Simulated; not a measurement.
# PF$_{5}$ (charge +1): single-point calculation

PF$_{5}$, charge +1, multiplicity 2, computed with r2SCAN/def2-SVP, UKS.

The geometry was optimised with r2SCAN/def2-SVP.

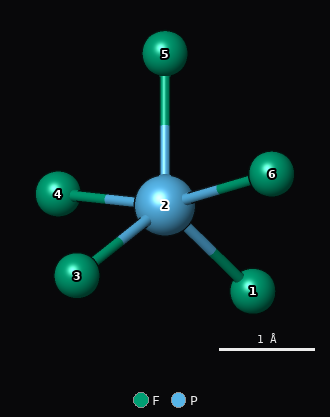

Fig. 1: The input geometry (ball-and-stick view, seen at a tilt; atoms are numbered from 1 in the order of the input). Bond lengths as drawn: F–P 1.53 to 1.63 Å.

**Input**
```yaml
crystal:
  periodic: [false, false, false]
  atoms:
    - symbol: F
      position_ang: [-0.157466, -1.212033, 0.984951]
    - symbol: P
      position_ang: [-0.059612, -0.029152, 0.016598]
    - symbol: F
      position_ang: [-1.398975, 0.450558, -0.551315]
    - symbol: F
      position_ang: [0.294977, -0.956476, -1.273553]
    - symbol: F
      position_ang: [1.339925, 0.655480, -0.373258]
    - symbol: F
      position_ang: [-0.018848, 1.091633, 1.196567]
basis:
  gaussian: {orbitals: def2-SVP}
total_charge: 1
magnetization: {spin_polarized: true, initial_magnetization: 1}
hamiltonian: {xc: {name: r2SCAN}}
```

Launched with:
```bash
dft run job.yaml --threads 1 --pin off --max-ram 3480MiB --events-out events.jsonl --progress --plain --runs-dir runs
```

**Output**
```
Functional definition: r2SCAN
  name "r2SCAN"
  parameter k0 = 0.174
  parameter k1 = 0.065
  parameter a1 = 4.9479
  exchange = r2scan_x(k0 = k0, k1 = k1, a1 = a1)
  correlation = r2scan_c
947 factors; their error is unknown
mean field evaluation 1: about -22835.0172 eV, gradient 5.1e1 eV
mean field evaluation 2: about -22814.8331 eV, gradient 9.3e1 eV
mean field evaluation 4: about -22842.1506 eV, gradient 1.2e1 eV
mean field evaluation 8: about -22842.6711 eV, gradient 9.9e-1 eV
mean field evaluation 16: about -22842.6251 eV, gradient 3.5e-4 eV
mean field evaluation 32: about -22842.6251 eV, gradient 6.7e-5 eV
mean field evaluation 64: about -22841.6359 eV, gradient 7.4e-1 eV
mean field evaluation 96: about -22842.3848 eV, gradient 1.5e0 eV
mean field -22842.62513435 eV, -839.4509904000 hartree, gradient 3.9e-5 eV, S^2 0.753026; 12 other end points of the search recorded, 0 dependent functions left out
reference -22842.62513747 eV, -839.4509905145 hartree; 30, 29 occupied and 58, 59 virtual orbitals, 947 factors
Total energy: -22842.62513747 eV, -839.4509905145 hartree
```

**Results in brief**

```json
{"quantity": "outcome", "value": "converged"}
{"quantity": "total energy", "value": "−839.450991 hartree"}
{"quantity": "basis functions", "value": "88"}
{"quantity": "⟨S²⟩", "value": "0.753"}
{"quantity": "SCF solution under orbital rotations", "value": "stable"}
{"quantity": "hardware", "value": "1 thread of Arm Neoverse V1, 112 GiB of memory available, shared host"}
{"quantity": "wall time", "value": "91 s"}
{"quantity": "peak memory", "value": "0.25 GiB"}
```
